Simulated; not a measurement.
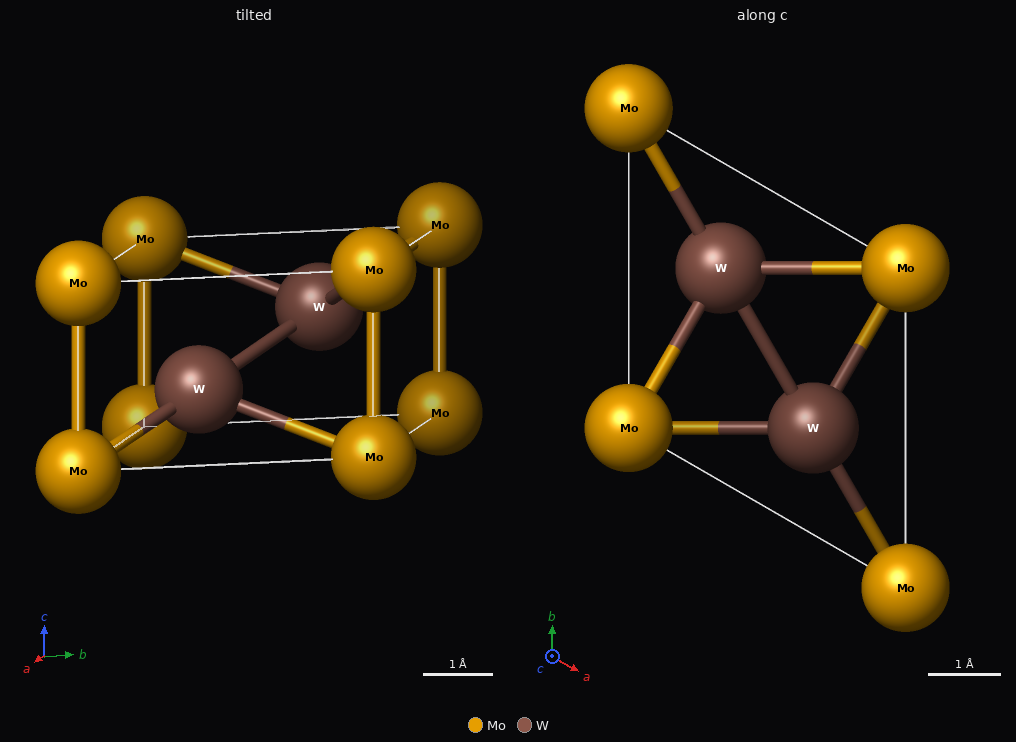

Crystal structure, ball-and-stick style, seen slightly off an axis and along the c axis. The edges of the conventional unit cell are marked.

MoW2, space group P-3m1 (No. 164), a = 4.491 Å, b = 4.491 Å, c = 2.751 Å, α = 90.00°, β = 90.00°, γ = 120.00°. Source of the structure: a structure type filled with these elements by a generator (whether the compound takes this form wasn't checked). Earlier steps of the study may have refined or changed the cell and positions. It went into a calculation with the program.

This one geometry was computed with an electronic-structure code (DFT, plane waves, PAW) at three levels of theory: r2SCAN, PBEsol and PBE.

Which level gives the highest pressure at this volume, and what does that say about its equilibrium volume?

Highest: PBE (0.0 GPa), which points to the largest equilibrium volume. Lowest, with the smallest volume: PBEsol (-8.3 GPa). Levels within 0.5 GPa of each other can't be told apart.

How does the band gap change with the level of theory?

All levels give a metal.

Collect the results in a table.

| level | cutoff (eV) | k-mesh of the run's cell | gap (eV) | pressure (GPa) |
| --- | --- | --- | --- | --- |
| r2SCAN | 500 | 12×12×16 | metal | -3.7 |
| PBEsol | 420 | 12×12×16 | metal | -8.3 |
| PBE | 420 | 12×12×16 | metal | 0.0 |

Gaps are taken on the k-mesh, the band path or extra points of each run.

Wall time of the runs with 3 atoms in the input: PBEsol single point, 22 s; PBE single point, 22 s; r2SCAN single point, 35 s. They ran on 4 threads of Intel Xeon at 2.7 GHz. Launch command: `dft run input.yaml --threads 4 --pin off --max-ram 8192MiB --backend cpu --events-out ev --progress --plain --runs-dir out`. Each time covers all that its run computed. The hosts were shared with other jobs. The program was a development build.
